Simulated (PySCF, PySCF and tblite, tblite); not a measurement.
# C6H14B2O2: conformers and averaged spectra, part 2 of 4

PySCF and tblite. Atoms count from 0.

## 4. GFN2-xTB relaxation, conformer 3

What the job is given:

```
{"job": {"xc": "GFN2-xTB", "basis": "xTB", "kind": "relax"}, "charge": 0, "multiplicity": 1}
C     -1.261400    -2.264300    -0.612900
B     -0.506300    -0.981000    -0.062100
C      0.576200    -1.130200     1.127800
C      1.912800    -0.532600     0.673300
C      1.769100     0.901100     0.172500
C      0.828900     0.974700    -1.063000
C     -0.588800     0.440000    -0.786600
B     -1.486300     1.443400     0.094600
O     -2.872600     1.081700     0.396900
O     -0.974500     2.730100     0.535600
H     -0.535200    -3.019700    -0.951800
H     -1.901200    -2.697300     0.195800
H     -1.925400    -1.977600    -1.455400
H      0.696300    -2.195500     1.399000
H      0.191000    -0.563700     2.014200
H      2.608000    -0.546000     1.559400
H      2.359400    -1.175600    -0.110100
H      1.388000     1.550200     0.979300
H      2.772800     1.284400    -0.120900
H      0.787000     2.027000    -1.416300
H      1.283000     0.387200    -1.880800
H     -1.109500     0.310900    -1.754900
H     -2.825000     0.623600     1.279600
H     -1.197900     3.348600    -0.205800
```

The program printed:

```text
step      E/eV     max force
  0    -833.14267    2.675
  1    -833.43708    1.618
  2    -833.56871    0.868
  3    -833.60360    0.798
  4    -833.63404    0.293
  5    -833.64182    0.257
  6    -833.65489    0.363
  7    -833.66439    0.358
  8    -833.67284    0.239
  9    -833.67830    0.169
 10    -833.68317    0.173
 11    -833.68905    0.226
 12    -833.69857    0.329
 13    -833.71647    0.577
 14    -833.73944    1.114
 15    -833.78868    0.840
 16    -833.87415    1.580
 17    -833.87727    2.272
 18    -834.05097    0.964
 19    -834.10780    0.765
 20    -834.17284    1.389
 21    -834.22504    0.809
 22    -834.27741    0.914
 23    -834.32618    0.746
 24    -834.36394    0.359
 25    -834.38055    0.404
 26    -834.38964    0.500
 27    -834.39637    0.264
 28    -834.40405    0.173
 29    -834.40873    0.150
 30    -834.41319    0.127
 31    -834.41671    0.129
 32    -834.41997    0.113
 33    -834.42239    0.099
 34    -834.42408    0.091
 35    -834.42540    0.087
 36    -834.42687    0.103
 37    -834.42873    0.109
 38    -834.43067    0.101
 39    -834.43229    0.092
 40    -834.43367    0.092
 41    -834.43524    0.116
 42    -834.43716    0.110
 43    -834.43904    0.078
 44    -834.44048    0.086
 45    -834.44169    0.082
 46    -834.44315    0.089
 47    -834.44519    0.125
 48    -834.44771    0.132
 49    -834.45019    0.109
 50    -834.45252    0.103
 51    -834.45530    0.131
 52    -834.45905    0.170
 53    -834.46331    0.172
 54    -834.46688    0.122
 55    -834.46917    0.091
 56    -834.47076    0.086
 57    -834.47228    0.098
 58    -834.47378    0.090
 59    -834.47517    0.087
 60    -834.47646    0.086
 61    -834.47760    0.070
 62    -834.47851    0.056
 63    -834.47919    0.060
 64    -834.47982    0.055
 65    -834.48049    0.059
 66    -834.48146    0.060
 67    -834.48227    0.062
 68    -834.48351    0.082
 69    -834.48478    0.074
 70    -834.48606    0.088
 71    -834.48721    0.101
 72    -834.48838    0.089
 73    -834.48953    0.066
 74    -834.49037    0.052
 75    -834.49085    0.041
 76    -834.49124    0.040
 77    -834.49175    0.053
 78    -834.49249    0.068
 79    -834.49337    0.068
 80    -834.49416    0.057
 81    -834.49480    0.050
 82    -834.49541    0.053
 83    -834.49606    0.056
 84    -834.49665    0.048
 85    -834.49712    0.049
 86    -834.49752    0.043
 87    -834.49796    0.048
 88    -834.49840    0.049
 89    -834.49877    0.046
 90    -834.49904    0.034
 91    -834.49904    0.034
 92    -834.49916    0.028
 93    -834.49954    0.032
 94    -834.49969    0.031
 95    -834.49994    0.032
 96    -834.50013    0.028
 97    -834.50036    0.029
 98    -834.50055    0.030
 99    -834.50071    0.029
100    -834.50085    0.029
101    -834.50099    0.024
102    -834.50116    0.028
103    -834.50131    0.029
104    -834.50142    0.027
105    -834.50150    0.019
106    -834.50159    0.024
107    -834.50171    0.026
108    -834.50183    0.021
109    -834.50194    0.022
110    -834.50205    0.022
111    -834.50219    0.030
112    -834.50234    0.029
113    -834.50248    0.025
114    -834.50258    0.022
115    -834.50265    0.015
116    -834.50272    0.016
117    -834.50279    0.019
118    -834.50286    0.021
119    -834.50294    0.026
120    -834.50303    0.026
121    -834.50315    0.031
122    -834.50327    0.031
123    -834.50340    0.028
124    -834.50355    0.029
125    -834.50375    0.034
126    -834.50403    0.043
127    -834.50438    0.054
128    -834.50479    0.051
129    -834.50526    0.051
130    -834.50580    0.069
131    -834.50639    0.084
132    -834.50689    0.059
133    -834.50722    0.038
134    -834.50744    0.036
135    -834.50762    0.059
136    -834.50777    0.073
137    -834.50797    0.041
138    -834.50814    0.019
139    -834.50822    0.023
140    -834.50834    0.034
141    -834.50844    0.029
142    -834.50852    0.017
143    -834.50858    0.019
144    -834.50865    0.018
145    -834.50872    0.018
146    -834.50879    0.014
147    -834.50883    0.015
148    -834.50887    0.014
149    -834.50891    0.018
150    -834.50896    0.017
151    -834.50900    0.012
152    -834.50904    0.010
153    -834.50906    0.013
154    -834.50910    0.013
155    -834.50915    0.015
156    -834.50920    0.018
157    -834.50924    0.016
158    -834.50929    0.018
159    -834.50934    0.016
160    -834.50937    0.010
161    -834.50939    0.010
162    -834.50941    0.011
163    -834.50944    0.011
164    -834.50946    0.009
165    -834.50948    0.008
166    -834.50949    0.008
167    -834.50949    0.007
168    -834.50950    0.006
169    -834.50951    0.006
170    -834.50952    0.007
171    -834.50953    0.008
172    -834.50955    0.008
173    -834.50956    0.006
174    -834.50957    0.007
175    -834.50958    0.008
176    -834.50960    0.009
177    -834.50961    0.007
178    -834.50963    0.009
179    -834.50965    0.011
180    -834.50967    0.012
181    -834.50969    0.009
182    -834.50971    0.007
183    -834.50972    0.007
184    -834.50973    0.007
185    -834.50975    0.007
186    -834.50976    0.009
187    -834.50978    0.010
188    -834.50980    0.010
189    -834.50982    0.010
190    -834.50984    0.010
191    -834.50986    0.009
192    -834.50988    0.008
193    -834.50990    0.011
194    -834.50992    0.012
195    -834.50994    0.010
196    -834.50996    0.011
197    -834.50998    0.008
198    -834.50999    0.009
199    -834.51000    0.008
200    -834.51002    0.008
201    -834.51003    0.008
202    -834.51005    0.008
203    -834.51006    0.009
204    -834.51007    0.009
205    -834.51008    0.008
206    -834.51009    0.007
207    -834.51009    0.005
208    -834.51009    0.005
209    -834.51010    0.004
```

Hardware: 1 thread of Arm Neoverse V2, shared host.

Relaxing gained 1.367 eV and moved the atoms by 0.51 Å on average (rms).

## 5. Shieldings, conformer 1: PBE0/6-31G*

What the job is given:

```
{"job": {"xc": "PBE0", "basis": "6-31G*", "kind": "nmr", "pop": true}, "charge": 0, "multiplicity": 1}
C     -1.012750     2.370920     0.310291
B     -0.677412     0.853589     0.038467
C     -1.665627    -0.290801     0.494805
C     -1.556602    -1.575973    -0.332505
C     -0.098283    -1.968780    -0.542655
C      0.645187    -0.912851    -1.353853
C      0.691543     0.448806    -0.634864
B      1.795378     0.522661     0.528631
O      2.357905     1.735352     0.774457
O      2.128615    -0.588745     1.230938
H     -0.120525     2.983391     0.414155
H     -1.566759     2.768846    -0.540459
H     -1.642526     2.526255     1.184151
H     -2.709136     0.032206     0.530040
H     -1.394565    -0.530668     1.529361
H     -2.092148    -2.391201     0.162056
H     -2.027394    -1.416609    -1.305932
H      0.394124    -2.080286     0.423176
H     -0.049059    -2.927859    -1.064886
H      1.659279    -1.263500    -1.558733
H      0.138197    -0.784082    -2.314134
H      0.989710     1.215208    -1.356222
H      3.000099     1.787405     1.484184
H      2.801015    -0.493519     1.907087
```

The program printed:

```text
coarse grid: 19544 points
cycle   1  E = -436.6952427523  dE =  1.276e+00  |g| = 9.740e-01  |ddm| = 4.285e+00
cycle   2  E = -436.6032305505  dE =  9.201e-02  |g| = 1.206e+00  |ddm| = 1.823e+00
cycle   3  E = -436.8981181427  dE = -2.949e-01  |g| = 7.704e-02  |ddm| = 1.035e+00
cycle   4  E = -436.8991866909  dE = -1.069e-03  |g| = 3.203e-02  |ddm| = 8.628e-02
cycle   5  E = -436.8994214875  dE = -2.348e-04  |g| = 7.033e-03  |ddm| = 3.330e-02
cycle   6  E = -436.8994319906  dE = -1.050e-05  |g| = 2.107e-03  |ddm| = 8.942e-03
cycle   7  E = -436.8994329397  dE = -9.492e-07  |g| = 4.480e-04  |ddm| = 1.907e-03
final grid: 187288 points
cycle   8  E = -436.8132055511  dE = -5.645e-05  |g| = 1.009e-02  |ddm| = 3.566e-02
cycle   9  E = -436.8131949592  dE =  1.059e-05  |g| = 1.225e-02  |ddm| = 2.200e-02
cycle  10  E = -436.8132319553  dE = -3.700e-05  |g| = 1.018e-03  |ddm| = 1.205e-02
cycle  11  E = -436.8132321669  dE = -2.116e-07  |g| = 2.499e-04  |ddm| = 1.010e-03
cycle  12  E = -436.8132321785  dE = -1.157e-08  |g| = 8.056e-05  |ddm| = 2.290e-04
cycle  13  E = -436.8132321796  dE = -1.101e-09  |g| = 3.272e-05  |ddm| = 8.563e-05
cycle  14  E = -436.8132321798  dE = -2.198e-10  |g| = 4.768e-06  |ddm| = 2.816e-05
converged SCF energy = -436.8132321798

GIAO shielding tensors (ppm)
atom      isotropic    diamagn.    paramagn.     s11        s22        s33       span
  0 C      182.879     251.527     -68.647    169.221    184.411    195.007     25.786
  1 B       33.077     191.013    -157.936    -19.223    -11.530    129.985    149.208
  2 C      168.759     246.412     -77.652    154.580    166.015    185.683     31.102
  3 C      169.248     242.686     -73.438    160.928    165.915    180.901     19.973
  4 C      169.232     244.370     -75.137    165.350    170.505    171.842      6.493
  5 C      166.768     243.267     -76.499    156.525    167.492    176.289     19.764
  6 C      160.512     246.591     -86.079    130.522    158.200    192.814     62.292
  7 B       88.011     199.530    -111.520     72.557     88.561    102.914     30.357
  8 O      226.164     384.377    -158.213    150.488    261.467    266.538    116.050
  9 O      227.207     386.897    -159.691    150.612    261.055    269.953    119.342
 10 H       31.068      30.817       0.250     26.617     31.348     35.239      8.623
 11 H       31.925      30.095       1.830     28.492     29.941     37.342      8.850
 12 H       31.654      30.642       1.012     28.094     30.540     36.328      8.233
 13 H       30.517      30.694      -0.177     25.620     30.304     35.627     10.008
 14 H       31.312      31.040       0.272     27.980     30.327     35.628      7.648
 15 H       30.365      29.802       0.563     25.310     29.014     36.772     11.462
 16 H       30.806      30.590       0.216     26.894     29.334     36.190      9.296
 17 H       29.788      31.051      -1.264     25.349     29.796     34.217      8.868
 18 H       30.643      30.167       0.475     25.699     29.164     37.065     11.366
 19 H       30.165      30.358      -0.193     25.692     29.468     35.336      9.644
 20 H       30.722      30.967      -0.245     26.402     29.387     36.377      9.975
 21 H       30.168      31.291      -1.123     25.643     31.328     33.534      7.891
 22 H       29.581      27.327       2.254     24.437     24.789     39.517     15.080
 23 H       29.518      28.089       1.428     24.269     24.790     39.493     15.224
```

Run time: 36 s. Hardware: 1 thread of Arm Neoverse V2, shared host; peak memory 0.85 GiB.

This run: HOMO -7.08 eV, LUMO 0.06 eV; dipole 3.03 D.

The fields below are evaluated on a grid from the run's orbitals.

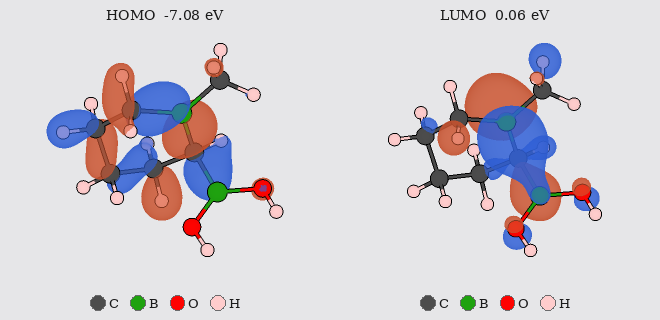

Frontier orbitals at PBE0/6-31G*; each surface holds 70 % of the orbital's density, blue and red mark the sign.

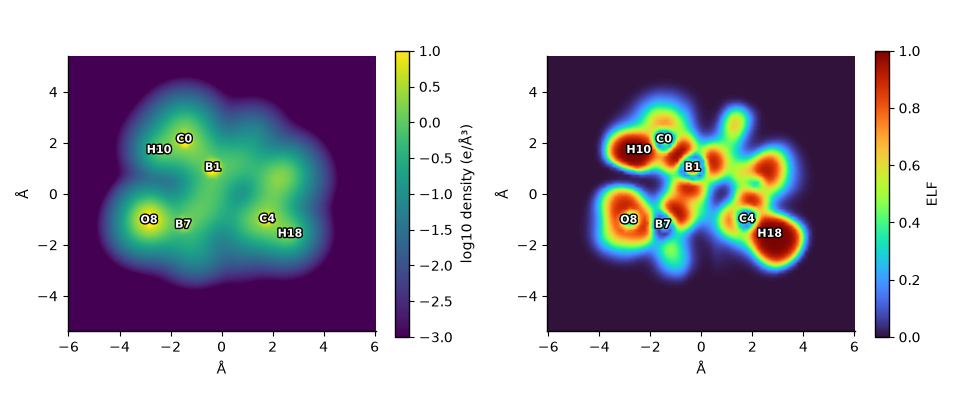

Density (left) and ELF (right) in a plane through or near 7 of the atoms.

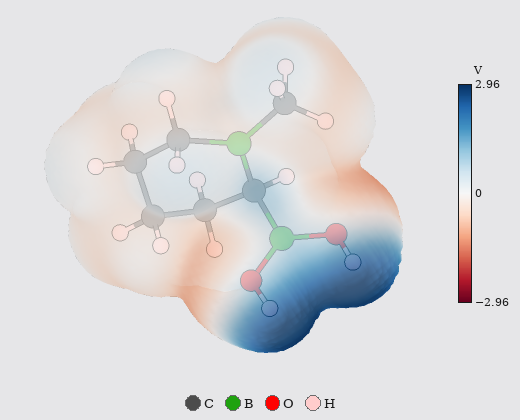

The potential that a unit positive charge feels on the 0.002 e/bohr³ surface, from -1.20 V near O8 to 2.96 V near H23.

## 6. Shieldings, conformer 2: PBE0/6-31G*

What the job is given:

```
{"job": {"xc": "PBE0", "basis": "6-31G*", "kind": "nmr", "pop": false}, "charge": 0, "multiplicity": 1}
C      0.152028     2.428555     0.146322
B     -0.327933     0.938058    -0.052840
C     -1.850380     0.573698     0.154650
C     -2.143924    -0.922540     0.292817
C     -1.324723    -1.728506    -0.709238
C      0.164982    -1.608407    -0.404518
C      0.686134    -0.167580    -0.559072
B      2.145461     0.017370     0.061071
O      2.460090    -0.631380     1.211859
O      3.019437     0.841782    -0.575764
H     -0.626083     3.166379    -0.038556
H      0.457316     2.556920     1.185355
H      1.017959     2.679180    -0.460875
H     -2.371130     0.945863    -0.735698
H     -2.297839     1.113068     0.993103
H     -1.884634    -1.250029     1.302058
H     -3.210294    -1.115917     0.145959
H     -1.620328    -2.779803    -0.665067
H     -1.524182    -1.365185    -1.720122
H      0.345520    -1.932721     0.621328
H      0.728958    -2.275075    -1.061718
H      0.777417     0.050965    -1.631036
H      3.337426    -0.484366     1.567918
H      3.876986     0.969433    -0.166810
```

The program printed:

```text
coarse grid: 19544 points
cycle   1  E = -436.6933825771  dE =  1.270e+00  |g| = 9.762e-01  |ddm| = 4.302e+00
cycle   2  E = -436.6043206402  dE =  8.906e-02  |g| = 1.203e+00  |ddm| = 1.818e+00
cycle   3  E = -436.8971278339  dE = -2.928e-01  |g| = 7.929e-02  |ddm| = 1.023e+00
cycle   4  E = -436.8982786503  dE = -1.151e-03  |g| = 3.139e-02  |ddm| = 8.674e-02
cycle   5  E = -436.8985052848  dE = -2.266e-04  |g| = 6.828e-03  |ddm| = 3.327e-02
cycle   6  E = -436.8985155014  dE = -1.022e-05  |g| = 1.967e-03  |ddm| = 8.998e-03
cycle   7  E = -436.8985163545  dE = -8.532e-07  |g| = 4.398e-04  |ddm| = 1.872e-03
final grid: 187288 points
cycle   8  E = -436.8122596879  dE = -5.643e-05  |g| = 1.020e-02  |ddm| = 3.566e-02
cycle   9  E = -436.8122494343  dE =  1.025e-05  |g| = 1.228e-02  |ddm| = 2.226e-02
cycle  10  E = -436.8122867727  dE = -3.734e-05  |g| = 9.733e-04  |ddm| = 1.209e-02
cycle  11  E = -436.8122869673  dE = -1.946e-07  |g| = 2.242e-04  |ddm| = 9.434e-04
cycle  12  E = -436.8122869765  dE = -9.222e-09  |g| = 7.553e-05  |ddm| = 2.095e-04
cycle  13  E = -436.8122869775  dE = -1.009e-09  |g| = 2.957e-05  |ddm| = 8.251e-05
cycle  14  E = -436.8122869777  dE = -1.733e-10  |g| = 5.026e-06  |ddm| = 2.491e-05
converged SCF energy = -436.8122869777

GIAO shielding tensors (ppm)
atom      isotropic    diamagn.    paramagn.     s11        s22        s33       span
  0 C      183.557     252.142     -68.586    169.648    185.670    195.353     25.706
  1 B       33.510     189.842    -156.332    -19.381    -10.448    130.359    149.740
  2 C      168.811     245.848     -77.038    150.262    170.637    185.534     35.272
  3 C      169.792     243.031     -73.240    160.973    169.350    179.052     18.079
  4 C      167.011     243.437     -76.425    162.620    166.519    171.895      9.275
  5 C      168.220     243.978     -75.758    160.271    165.203    179.187     18.916
  6 C      163.906     246.605     -82.700    141.130    164.145    186.442     45.312
  7 B       86.950     199.769    -112.819     68.411     87.659    104.781     36.370
  8 O      229.483     385.724    -156.241    149.944    260.894    277.612    127.668
  9 O      227.074     383.779    -156.705    151.467    262.013    267.743    116.276
 10 H       31.654      30.506       1.148     27.559     30.742     36.662      9.103
 11 H       32.246      30.921       1.325     28.505     31.410     36.823      8.317
 12 H       31.115      31.146      -0.031     26.184     32.072     35.090      8.906
 13 H       31.290      30.278       1.012     26.762     30.767     36.341      9.579
 14 H       30.503      30.383       0.119     25.769     30.392     35.347      9.578
 15 H       30.723      30.539       0.184     27.327     29.201     35.640      8.313
 16 H       30.417      29.745       0.673     25.206     29.161     36.885     11.680
 17 H       30.513      29.745       0.768     25.686     29.013     36.839     11.153
 18 H       30.974      30.565       0.409     27.557     29.529     35.835      8.278
 19 H       30.316      31.666      -1.350     25.163     31.231     34.554      9.391
 20 H       30.439      30.502      -0.064     24.877     30.490     35.950     11.073
 21 H       31.305      31.250       0.054     26.285     32.435     35.194      8.909
 22 H       29.586      27.594       1.992     24.479     24.837     39.441     14.962
 23 H       29.421      27.030       2.391     24.213     24.817     39.233     15.019
```

Wall time 26 s (1 thread of Arm Neoverse V2, shared host); peak memory 0.83 GiB.

Key values: HOMO -7.04 eV, LUMO 0.24 eV; dipole 2.80 D.

(Continued in part 3 of 4.)
